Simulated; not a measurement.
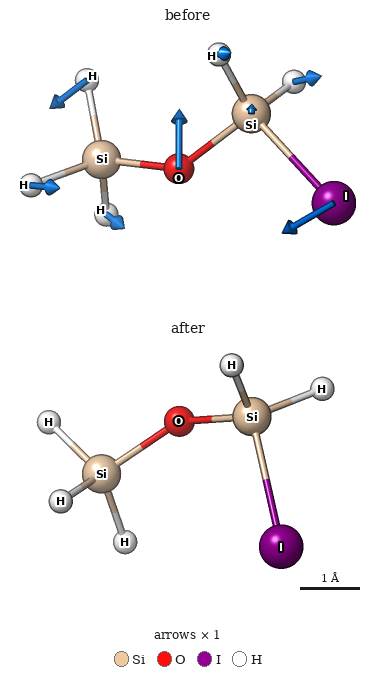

The structure of Si2H5OI before (top) and after (bottom) a relaxation, at one scale. The blue arrows give the displacements, at their true length.

A ball-and-stick model, seen at a tilt.

The run was meant to prepare an end point of a later path (torsion) calculation, from a guessed geometry; whether the relaxed structure still is that end point isn't judged here.

These are results of an electronic-structure code, RKS r2SCAN/def2-mTZVP, not measurements. (no spin polarisation; force threshold 0.015 eV/Å; at most 40 steps)

Summarise the run.

The relaxation stopped without meeting its thresholds, so the last structure isn't shown to be converged. It used up its limit of 40 steps. After 32 accepted moves (39 points after the start) the energy has fallen by 5.89 kcal/mol. The largest force component goes from 2 to 0.056 eV/Å. The line search rejected the trial steps at points 10, 14, 22, 25, 26, 29, 34 of the run, counted from 0. The forces were under the threshold at step 20 (counted from 0), but the run went on from there. The largest moves after the best rigid fit, 1.15 Å, are those of O and I atoms. Largest moves by element: O 1.15 Å, I 1.15 Å, H 0.88 Å, Si 0.18 Å. Among the contacts that change: H–Si 1.425 → 1.481 Å, O–Si 1.610 → 1.657 Å, H–Si 1.527 → 1.487 Å, O–Si 1.669 → 1.631 Å. Bond angles that change, for instance: O–Si–H 114.4° → 107.0°, O–Si–I 105.7° → 110.7°, H–Si–H 105.9° → 109.7°. Among other motions, groups turn about O–Si by about 160°, O–Si by about 155°.

The r2SCAN/def2-mTZVP relaxation behind this (9 atoms in its input) lasted 1.9 min of wall time on 2 threads of Intel Xeon Platinum 8488C (Sapphire Rapids), with a peak memory of 0.21 GiB. Launch command: `dft run input.yaml --threads 2 --pin off --max-ram 3072MiB --backend cpu --events-out ev --progress --plain --runs-dir out`. The host was shared with other jobs. The program was a development build.
